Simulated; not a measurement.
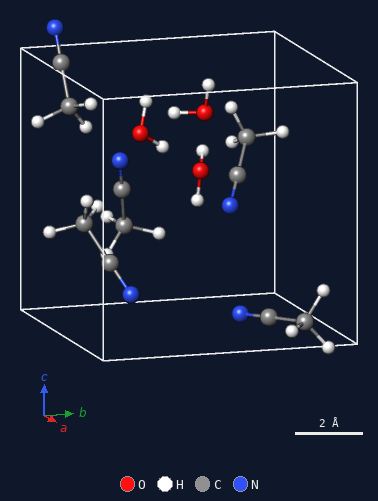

Starting frame of a dynamics run of a periodic cell with 3 H2O + 5 CH3CN at 0.82 g/cm³. The picture is a ball-and-stick view of the simulation cell, seen slightly off an axis.

Method: DFT PBE, scalar-relativistic, plane waves, PAW.

Input
```yaml
accuracy: low
crystal:
  lattice:
    - [8.067143, 0.0, 0.0]
    - [0.0, 8.067143, 0.0]
    - [0.0, 0.0, 8.067143]
  atoms:
    - { symbol: O, position: [0.78565854, 0.44779591, 0.65268018] }
    - { symbol: H, position: [0.68256313, 0.48896838, 0.70605425] }
    - { symbol: H, position: [0.75759869, 0.44414431, 0.53458951] }
    - { symbol: O, position: [0.50138597, 0.55679274, 0.81270452] }
    - { symbol: H, position: [0.54537487, 0.55722048, 0.92720924] }
    - { symbol: H, position: [0.42826678, 0.46027555, 0.80359899] }
    - { symbol: O, position: [-0.08515799, 0.16859158, 0.83839217] }
    - { symbol: H, position: [-0.10893233, 0.19809094, 0.9546243] }
    - { symbol: H, position: [-0.11960138, 0.26698578, 0.77483085] }
    - { symbol: C, position: [0.64369872, 0.0360234, 0.44925238] }
    - { symbol: C, position: [0.72992968, 0.10920809, 0.31011359] }
    - { symbol: "N", position: [0.80190963, 0.16817533, 0.20008815] }
    - { symbol: H, position: [0.73053206, 0.01734427, 0.55252691] }
    - { symbol: H, position: [0.5447549, 0.12003148, 0.49052507] }
    - { symbol: H, position: [0.58742394, -0.08271539, 0.41292421] }
    - { symbol: C, position: [0.16089046, 0.83216267, 0.63467714] }
    - { symbol: C, position: [0.2754569, 0.75981942, 0.516332] }
    - { symbol: "N", position: [0.36684004, 0.70095679, 0.42156669] }
    - { symbol: H, position: [0.1861461, 0.96644621, 0.6508485] }
    - { symbol: H, position: [0.03089245, 0.8170709, 0.59151829] }
    - { symbol: H, position: [0.17493666, 0.76749318, 0.754858] }
    - { symbol: C, position: [0.16679653, 0.34756552, 0.32904874] }
    - { symbol: C, position: [0.24814375, 0.31295155, 0.48505148] }
    - { symbol: "N", position: [0.31480249, 0.28402584, 0.60944112] }
    - { symbol: H, position: [0.19073012, 0.47796904, 0.2950171] }
    - { symbol: H, position: [0.21768852, 0.26417269, 0.23280634] }
    - { symbol: H, position: [0.03223904, 0.32434819, 0.33764237] }
    - { symbol: C, position: [0.99499446, 0.78991017, 0.09427633] }
    - { symbol: C, position: [0.83982092, 0.69920523, 0.0876392] }
    - { symbol: "N", position: [0.71508528, 0.62754984, 0.08061704] }
    - { symbol: H, position: [1.00072665, 0.88106828, -0.00842573] }
    - { symbol: H, position: [1.00465215, 0.86018213, 0.21122598] }
    - { symbol: H, position: [1.10167092, 0.70429255, 0.08491621] }
    - { symbol: C, position: [0.52585746, 0.01538948, 0.87538783] }
    - { symbol: C, position: [0.42027839, 0.01765191, 1.02146642] }
    - { symbol: "N", position: [0.33451361, 0.02131557, 1.1379314] }
    - { symbol: H, position: [0.53348343, -0.11185355, 0.82603902] }
    - { symbol: H, position: [0.47279712, 0.09804385, 0.78083744] }
    - { symbol: H, position: [0.65162873, 0.05916841, 0.9061644] }
basis:
  ecutwfc: 420.0
kpoints:
  mp_grid: { grid: [1, 1, 1] }
hamiltonian:
  xc: pbe
scf:
  occupations: { method: fermi_dirac, width: 0.05 }
  lower_state_search: "off"
md:
  timestep: 0.5
  n_steps: 300
  ensemble: nvt_langevin
  temperature: 1000.0
  initial_velocities: maxwell_boltzmann
  seed: 990554
  friction: 0.02
  masses: [{ species: H, mass: 2.014 }]
```

Run as
```bash
dft run input.yaml --threads 1 --pin off --max-ram 3072MiB --backend cpu --events-out ev --progress --plain --runs-dir out
```

Question: Predict how the run goes.

Answer: Over the second half the temperature averages 822 K (spread ±97 K). The potential energy still changes at the end, so equilibrium isn't shown. The potential energy in the second half lies on average 96.5 meV per atom above the first frame. In the second half of the run the atoms are, in the root-mean-square, this far from where they began (common drift taken out): H 1.03 Å, O 0.87 Å, N 0.76 Å, C 0.55 Å. The heavy atoms stay within a fraction of a molecule's size of their starting places; so short a run doesn't tell a liquid from a solid.

Along the run (each row but the first and the last is the mean over the interval that it begins):

```json
{"time (fs)": "0.0", "potential energy (meV/atom)": "0.0", "T (K)": "974"}
{"time (fs)": "18.5", "potential energy (meV/atom)": "76.6", "T (K)": "791"}
{"time (fs)": "37.0", "potential energy (meV/atom)": "93.5", "T (K)": "824"}
{"time (fs)": "55.5", "potential energy (meV/atom)": "85.5", "T (K)": "894"}
{"time (fs)": "74.0", "potential energy (meV/atom)": "85.1", "T (K)": "812"}
{"time (fs)": "92.5", "potential energy (meV/atom)": "86.7", "T (K)": "782"}
{"time (fs)": "111.0", "potential energy (meV/atom)": "106.0", "T (K)": "779"}
{"time (fs)": "129.5", "potential energy (meV/atom)": "104.7", "T (K)": "927"}
{"time (fs)": "148.0", "potential energy (meV/atom)": "117.7", "T (K)": "735"}
```

The paths of the atoms:

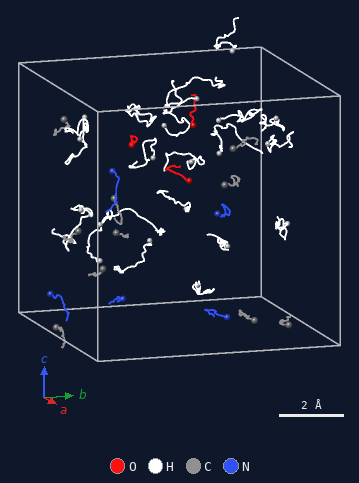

Limits of the set-up: the program's low-accuracy preset was used; masses were changed (H 2.014 u), which shifts the vibrations; the periodic images lie only 8.1 Å apart, so the values are limited by the cell's size.

Timing: the PBE dynamics run behind this (39 atoms in its input) took 10 min (wall time) on one thread of Intel Xeon Platinum 8488C (Sapphire Rapids), with a peak memory of 0.59 GiB. The host was shared, so the time is rough. The program was a development build.
